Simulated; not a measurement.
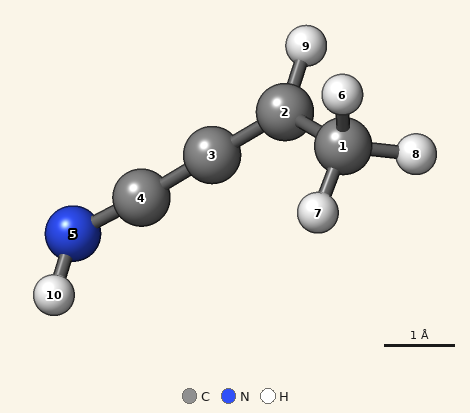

The input geometry (ball-and-stick view, seen at a tilt; atoms are numbered from 1 in the order of the input).

# Run report: C4H5N, molecular dynamics (part 1 of 3)

The run: molecular dynamics of C4H5N. Method and program: RHF/def2-SVP.

One setting was made poor on purpose. It belongs to a series of runs on one base structure; here: dynamics from the start. Figures and captions count atoms from 1; the log counts them from 0 in places.

**The input**
```yaml
crystal:
  periodic: [false, false, false]
  atoms:
    - { symbol: C, position_ang: [-1.322629, -1.073163, 0.281551] }
    - { symbol: C, position_ang: [-0.319287, -0.110563, 0.846966] }
    - { symbol: C, position_ang: [0.598886, 0.52743, 0.165591] }
    - { symbol: C, position_ang: [1.484953, 1.139612, -0.511043] }
    - { symbol: "N", position_ang: [2.36469, 1.768148, -1.080392] }
    - { symbol: H, position_ang: [-2.336872, -0.721473, 0.48546] }
    - { symbol: H, position_ang: [-1.200456, -1.193982, -0.792988] }
    - { symbol: H, position_ang: [-1.218224, -2.048878, 0.762118] }
    - { symbol: H, position_ang: [-0.374962, 0.059654, 1.920819] }
    - { symbol: H, position_ang: [2.407099, 1.602114, -2.075182] }
basis:
  gaussian: { orbitals: def2-SVP }
hamiltonian:
  xc: hf
md:
  timestep: 2.0
  n_steps: 40
  ensemble: nvt_nose_hoover
  temperature: 50.0
  initial_velocities: maxwell_boltzmann
  seed: 357955
scf:
  lower_state_search: "off"
```

Command:
```bash
dft run input.yaml --threads 1 --pin off --max-ram 2048MiB --backend cpu --events-out ev --progress --plain --runs-dir out
```

**What the program printed**
```
Engine: dft, aarch64-unknown-linux-gnu
Functional definition: HF
  exchange = exact_x
  correlation = 0
these checks for a lower state are left out or cut short: stability, starts, cluster_reference, orbital_swaps, neighbouring_geometries, increment
1095 factors; integrals over basis functions are off by at most 3.8e-4 eV
mean field evaluation 1: about -5672.7549 eV, gradient 3.0e1 eV
mean field evaluation 2: about -5672.9264 eV, gradient 3.0e1 eV
mean field evaluation 4: about -5675.6135 eV, gradient 4.4e0 eV
mean field evaluation 8: about -5675.6890 eV, gradient 5.2e-1 eV
mean field -5675.69206067 eV, -208.5778361074 hartree, gradient 6.8e-6 eV, S^2 0.000000; 0 other end points of the search recorded, 0 dependent functions left out
the calculation of the forces begins
reference -5675.69206067 eV, -208.5778361074 hartree; 18, 18 occupied and 77, 77 virtual orbitals, 1095 factors
md step     0: t =     0.00 fs  T =    50.0 K  F+E_penalty+E_count = -5675.69206067 eV  E_kin = 0.051704 eV  conserved = -5675.64035667 eV  (26 SCF iters)
these checks for a lower state are left out or cut short: stability, starts, cluster_reference, orbital_swaps, neighbouring_geometries, increment
1095 factors; integrals over basis functions are off by at most 3.6e-4 eV
mean field evaluation 16: about -5675.4957 eV, gradient 9.9e-3 eV
mean field -5675.66511429 eV, -208.5768458462 hartree, gradient 2.0e-6 eV, S^2 0.000000; 0 other end points of the search recorded, 0 dependent functions left out
[... from here on the field's lines of each further geometry are left out, up to the last ...]
md step     1: t =     2.00 fs  T =    32.4 K  F+E_penalty+E_count = -5675.66511429 eV  E_kin = 0.033531 eV  conserved = -5675.63158432 eV  (31 SCF iters)
md step     2: t =     4.00 fs  T =    28.7 K  F+E_penalty+E_count = -5675.66738414 eV  E_kin = 0.029688 eV  conserved = -5675.63770596 eV  (30 SCF iters)
md step     3: t =     6.00 fs  T =    14.7 K  F+E_penalty+E_count = -5675.64641328 eV  E_kin = 0.015202 eV  conserved = -5675.63123526 eV  (29 SCF iters)
md step     4: t =     8.00 fs  T =    19.0 K  F+E_penalty+E_count = -5675.65631911 eV  E_kin = 0.019629 eV  conserved = -5675.63673493 eV  (30 SCF iters)
md step     5: t =    10.00 fs  T =    21.0 K  F+E_penalty+E_count = -5675.65569637 eV  E_kin = 0.021767 eV  conserved = -5675.63400885 eV  (30 SCF iters)
md step     6: t =    12.00 fs  T =    25.5 K  F+E_penalty+E_count = -5675.66239775 eV  E_kin = 0.026375 eV  conserved = -5675.63615386 eV  (29 SCF iters)
md step     7: t =    14.00 fs  T =    24.8 K  F+E_penalty+E_count = -5675.65875184 eV  E_kin = 0.025595 eV  conserved = -5675.63335459 eV  (30 SCF iters)
md step     8: t =    16.00 fs  T =    24.0 K  F+E_penalty+E_count = -5675.66134538 eV  E_kin = 0.024799 eV  conserved = -5675.63681915 eV  (30 SCF iters)
md step     9: t =    18.00 fs  T =    20.4 K  F+E_penalty+E_count = -5675.65365764 eV  E_kin = 0.021076 eV  conserved = -5675.63293179 eV  (31 SCF iters)
md step    10: t =    20.00 fs  T =    27.1 K  F+E_penalty+E_count = -5675.66572715 eV  E_kin = 0.028062 eV  conserved = -5675.63811111 eV  (29 SCF iters)
md step    11: t =    22.00 fs  T =    17.2 K  F+E_penalty+E_count = -5675.64826968 eV  E_kin = 0.017809 eV  conserved = -5675.63100323 eV  (30 SCF iters)
md step    12: t =    24.00 fs  T =    25.0 K  F+E_penalty+E_count = -5675.66406022 eV  E_kin = 0.025823 eV  conserved = -5675.63888509 eV  (30 SCF iters)
md step    13: t =    26.00 fs  T =    19.1 K  F+E_penalty+E_count = -5675.65052720 eV  E_kin = 0.019791 eV  conserved = -5675.63150250 eV  (30 SCF iters)
md step    14: t =    28.00 fs  T =    33.6 K  F+E_penalty+E_count = -5675.67229413 eV  E_kin = 0.034781 eV  conserved = -5675.63843616 eV  (31 SCF iters)
md step    15: t =    30.00 fs  T =    31.3 K  F+E_penalty+E_count = -5675.66334317 eV  E_kin = 0.032344 eV  conserved = -5675.63212535 eV  (31 SCF iters)
md step    16: t =    32.00 fs  T =    37.2 K  F+E_penalty+E_count = -5675.67533871 eV  E_kin = 0.038512 eV  conserved = -5675.63817781 eV  (31 SCF iters)
md step    17: t =    34.00 fs  T =    29.4 K  F+E_penalty+E_count = -5675.66303480 eV  E_kin = 0.030358 eV  conserved = -5675.63425508 eV  (29 SCF iters)
md step    18: t =    36.00 fs  T =    24.0 K  F+E_penalty+E_count = -5675.65835043 eV  E_kin = 0.024841 eV  conserved = -5675.63528062 eV  (30 SCF iters)
md step    19: t =    38.00 fs  T =    23.5 K  F+E_penalty+E_count = -5675.65621328 eV  E_kin = 0.024270 eV  conserved = -5675.63389659 eV  (30 SCF iters)
md step    20: t =    40.00 fs  T =    28.2 K  F+E_penalty+E_count = -5675.66412204 eV  E_kin = 0.029193 eV  conserved = -5675.63709255 eV  (30 SCF iters)
md step    21: t =    42.00 fs  T =    25.9 K  F+E_penalty+E_count = -5675.65902850 eV  E_kin = 0.026812 eV  conserved = -5675.63461270 eV  (31 SCF iters)
md step    22: t =    44.00 fs  T =    22.4 K  F+E_penalty+E_count = -5675.65734455 eV  E_kin = 0.023192 eV  conserved = -5675.63676586 eV  (31 SCF iters)
md step    23: t =    46.00 fs  T =    12.4 K  F+E_penalty+E_count = -5675.64247691 eV  E_kin = 0.012853 eV  conserved = -5675.63240374 eV  (31 SCF iters)
md step    24: t =    48.00 fs  T =    18.2 K  F+E_penalty+E_count = -5675.65407340 eV  E_kin = 0.018819 eV  conserved = -5675.63818991 eV  (30 SCF iters)
md step    25: t =    50.00 fs  T =    18.4 K  F+E_penalty+E_count = -5675.64834614 eV  E_kin = 0.019049 eV  conserved = -5675.63243054 eV  (29 SCF iters)
md step    26: t =    52.00 fs  T =    35.1 K  F+E_penalty+E_count = -5675.67123801 eV  E_kin = 0.036245 eV  conserved = -5675.63843019 eV  (29 SCF iters)
md step    27: t =    54.00 fs  T =    30.6 K  F+E_penalty+E_count = -5675.66130077 eV  E_kin = 0.031662 eV  conserved = -5675.63345888 eV  (30 SCF iters)
md step    28: t =    56.00 fs  T =    30.7 K  F+E_penalty+E_count = -5675.66531751 eV  E_kin = 0.031720 eV  conserved = -5675.63778676 eV  (31 SCF iters)
md step    29: t =    58.00 fs  T =    23.4 K  F+E_penalty+E_count = -5675.65334327 eV  E_kin = 0.024189 eV  conserved = -5675.63367971 eV  (31 SCF iters)
md step    30: t =    60.00 fs  T =    26.4 K  F+E_penalty+E_count = -5675.65846041 eV  E_kin = 0.027293 eV  conserved = -5675.63601435 eV  (31 SCF iters)
md step    31: t =    62.00 fs  T =    27.7 K  F+E_penalty+E_count = -5675.65844067 eV  E_kin = 0.028640 eV  conserved = -5675.63500832 eV  (30 SCF iters)
md step    32: t =    64.00 fs  T =    28.9 K  F+E_penalty+E_count = -5675.66037719 eV  E_kin = 0.029873 eV  conserved = -5675.63610130 eV  (29 SCF iters)
md step    33: t =    66.00 fs  T =    32.6 K  F+E_penalty+E_count = -5675.66310580 eV  E_kin = 0.033723 eV  conserved = -5675.63541437 eV  (29 SCF iters)
md step    34: t =    68.00 fs  T =    34.6 K  F+E_penalty+E_count = -5675.66475385 eV  E_kin = 0.035802 eV  conserved = -5675.63546904 eV  (29 SCF iters)
md step    35: t =    70.00 fs  T =    34.5 K  F+E_penalty+E_count = -5675.66371600 eV  E_kin = 0.035680 eV  conserved = -5675.63506206 eV  (30 SCF iters)
md step    36: t =    72.00 fs  T =    33.8 K  F+E_penalty+E_count = -5675.66507124 eV  E_kin = 0.034975 eV  conserved = -5675.63763341 eV  (31 SCF iters)
md step    37: t =    74.00 fs  T =    21.4 K  F+E_penalty+E_count = -5675.64806594 eV  E_kin = 0.022128 eV  conserved = -5675.63389600 eV  (31 SCF iters)
md step    38: t =    76.00 fs  T =    14.9 K  F+E_penalty+E_count = -5675.64335677 eV  E_kin = 0.015406 eV  conserved = -5675.63619345 eV  (31 SCF iters)
the calculation of the forces begins
reference -5675.63346924 eV, -208.5756829122 hartree; 18, 18 occupied and 77, 77 virtual orbitals, 1095 factors
md step    39: t =    78.00 fs  T =     8.8 K  F+E_penalty+E_count = -5675.63346924 eV  E_kin = 0.009059 eV  conserved = -5675.63284446 eV  (30 SCF iters)
these checks for a lower state are left out or cut short: stability, starts, cluster_reference, orbital_swaps, neighbouring_geometries, increment
1095 factors; integrals over basis functions are off by at most 3.9e-4 eV
mean field -5675.65354292 eV, -208.5764206063 hartree, gradient 2.0e-6 eV, S^2 0.000000; 0 other end points of the search recorded, 0 dependent functions left out
the calculation of the forces begins
reference -5675.65354292 eV, -208.5764206063 hartree; 18, 18 occupied and 77, 77 virtual orbitals, 1095 factors
md step    40: t =    80.00 fs  T =    23.9 K  F+E_penalty+E_count = -5675.65354292 eV  E_kin = 0.024688 eV  conserved = -5675.63756373 eV  (31 SCF iters)
```

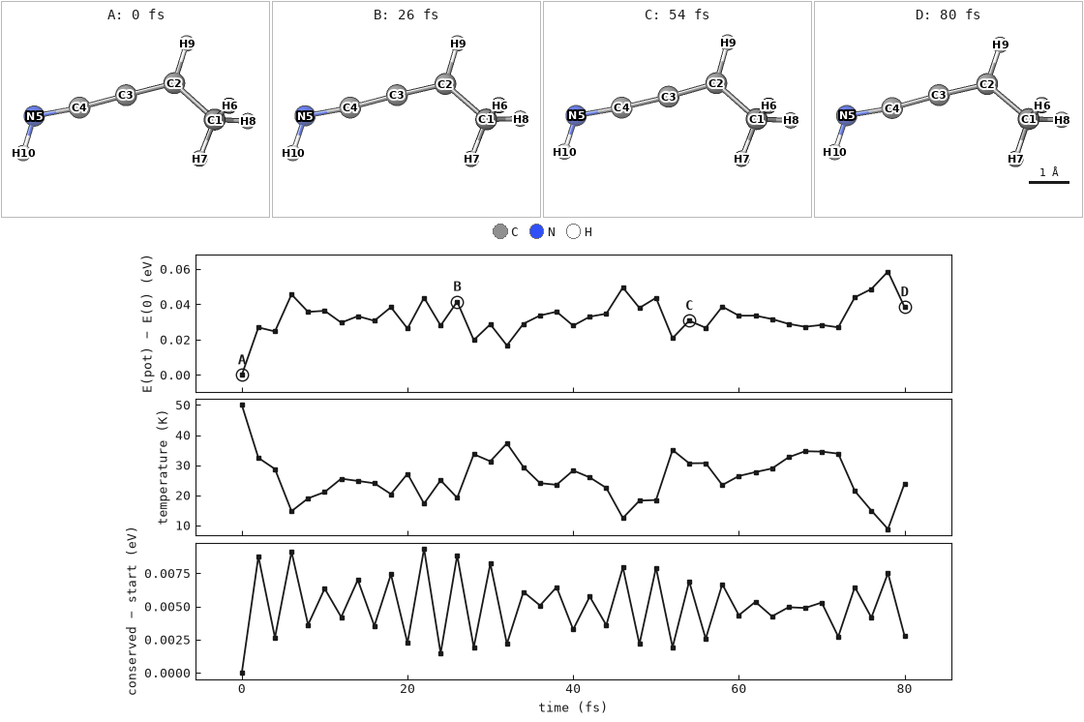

Frames of the molecular dynamics (ball-and-stick, seen at a tilt) above the curves, on which the letters mark them. The trajectory kept here has 41 frames over 80 fs. The temperature starts at 50 K, ranges from 9 to 50 K and averages 25 K over the second half. The potential energy ends 0.039 eV above its first value. The conserved quantity stays within 0.0094 eV. After an unweighted best fit of the last frame on the first, the root-mean-square displacement is 0.04 Å, and H7 has moved furthest (0.07 Å).

```
Total energy: -5675.65354292 eV, -208.5764206063 hartree
Atom 0 at    -1.346419    -1.081053     0.301524 Å, force     0.430645    -0.496912    -0.403132 eV/Å
Atom 1 at    -0.330488    -0.113214     0.823777 Å, force     0.606539     0.023595     0.269965 eV/Å
Atom 2 at     0.617305     0.523865     0.172043 Å, force    -0.293067    -0.066293    -0.322493 eV/Å
Atom 3 at     1.492889     1.140333    -0.523410 Å, force    -0.152623    -0.116892     0.176534 eV/Å
Atom 4 at     2.369773     1.785723    -1.077825 Å, force     0.016497    -0.005029     0.708122 eV/Å
Atom 5 at    -2.347840    -0.701061     0.488203 Å, force    -0.176598    -0.055564     0.053280 eV/Å
Atom 6 at    -1.219974    -1.271565    -0.765431 Å, force    -0.088802     0.192652     0.021339 eV/Å
Atom 7 at    -1.231528    -2.055817     0.804473 Å, force    -0.155038     0.405613     0.029908 eV/Å
Atom 8 at    -0.356432     0.019925     1.901921 Å, force    -0.115149     0.184056     0.093995 eV/Å
Atom 9 at     2.464627     1.621223    -2.055807 Å, force    -0.072405    -0.065227    -0.627518 eV/Å
Dipole moment:    -0.418782    -0.396139    -0.114043 e Å
Checks for a lower state left out: stability, starts, cluster_reference, orbital_swaps, neighbouring_geometries, increment
```

**Trajectory as extended XYZ (Å, eV, eV/Å), 41 frames, from step=0 to step=40**
```
10
Properties=species:S:1:pos:R:3:forces:R:3 step=0 time_fs=0.0 energy=-5675.69206 temperature=50.0
C    -1.3226   -1.0732    0.2816    0.0024  -0.0015  -0.0002
C    -0.3193   -0.1106    0.8470    0.0002   0.0004   0.0016
C     0.5989    0.5274    0.1656    0.0027   0.0032  -0.0019
C     1.4850    1.1396   -0.5110   -0.0015  -0.0020   0.0006
N     2.3647    1.7681   -1.0804    0.0005  -0.0008  -0.0018
H    -2.3369   -0.7215    0.4855    0.0009   0.0010   0.0004
H    -1.2005   -1.1940   -0.7930   -0.0012   0.0004   0.0032
H    -1.2182   -2.0489    0.7621   -0.0009  -0.0013  -0.0019
H    -0.3750    0.0597    1.9208   -0.0010   0.0006  -0.0040
H     2.4071    1.6021   -2.0752   -0.0019   0.0000   0.0041
10
Properties=species:S:1:pos:R:3:forces:R:3 step=1 time_fs=2.0 energy=-5675.66511 temperature=32.4
C    -1.3279   -1.0749    0.2769    0.1728  -0.3241   0.8809
C    -0.3174   -0.1102    0.8483   -0.0974  -0.1029  -0.5762
C     0.6014    0.5309    0.1676   -0.2700  -0.2108   0.1630
C     1.4846    1.1373   -0.5115    0.3944   0.3228  -0.2882
N     2.3662    1.7717   -1.0798   -0.1113  -0.3686  -0.8220
H    -2.3449   -0.7388    0.4874   -0.0066   0.1260  -0.0018
H    -1.2151   -1.2018   -0.7892    0.0972  -0.0954  -0.2773
H    -1.2202   -2.0488    0.7968   -0.0244   0.3987  -0.4232
H    -0.3638    0.0497    1.9136   -0.0632   0.0606   0.3721
H     2.4146    1.5895   -2.0943   -0.0914   0.1936   0.9728
10
Properties=species:S:1:pos:R:3:forces:R:3 step=2 time_fs=4.0 energy=-5675.66738 temperature=28.7
C    -1.3325   -1.0777    0.2750    0.2362  -0.0862   0.8362
C    -0.3158   -0.1101    0.8478   -0.2420  -0.1373  -0.4468
C     0.6030    0.5337    0.1700   -0.2895  -0.2450   0.1401
C     1.4855    1.1360   -0.5129    0.5312   0.4768  -0.3329
N     2.3673    1.7743   -1.0815   -0.2834  -0.4155   0.0202
H    -2.3531   -0.7513    0.4893    0.0498   0.2053  -0.0249
H    -1.2260   -1.2132   -0.7960    0.1188  -0.0931  -0.0543
H    -1.2231   -2.0335    0.8154    0.0130   0.1530  -0.4463
H    -0.3550    0.0421    1.9207   -0.0887   0.0316   0.1346
H     2.4186    1.5843   -2.0761   -0.0454   0.1103   0.1741
10
Properties=species:S:1:pos:R:3:forces:R:3 step=3 time_fs=6.0 energy=-5675.64641 temperature=14.7
C    -1.3364   -1.0808    0.2759    0.2220   0.5065   0.2101
C    -0.3151   -0.1104    0.8458   -0.3699  -0.1497   0.0117
C     0.6037    0.5357    0.1730   -0.0593  -0.1040  -0.0720
C     1.4881    1.1363   -0.5153    0.2552   0.3387  -0.0738
N     2.3677    1.7757   -1.0832   -0.3012  -0.2067   1.1977
H    -2.3595   -0.7559    0.4902    0.1201   0.2274  -0.0511
H    -1.2324   -1.2282   -0.8049    0.0960  -0.0125   0.3378
H    -1.2255   -2.0123    0.8168    0.0795  -0.5024  -0.1200
H    -0.3497    0.0357    1.9329   -0.0956  -0.0198  -0.3335
H     2.4208    1.5834   -2.0512    0.0530  -0.0775  -1.1071
```

Time and hardware: the run behind this (10 atoms in its input) took 69 s (wall time) on one thread of Arm Neoverse V1, with a peak memory of 0.16 GiB. The host was shared with other jobs. The program was a development build.
